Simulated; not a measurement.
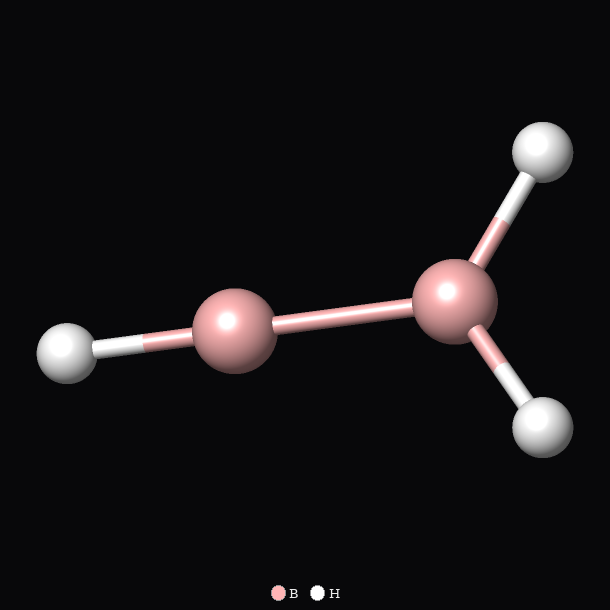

State: neutral, doublet. Computed geometry: PBE-D4/def2-SVP optimisation. No frequency run is at hand to confirm it as a minimum. Level of theory: UKS PBE-D4/def2-SVP.

### Estimate the dipole moment.

1.27 D.

### Give the ⟨S²⟩ of the determinant at this level.

0.753.

A run of the calculation behind this (5 atoms in its input) took 1.9 s of wall time on 2 threads of AMD EPYC 9R45. The host was shared with other jobs. The program was a development build.
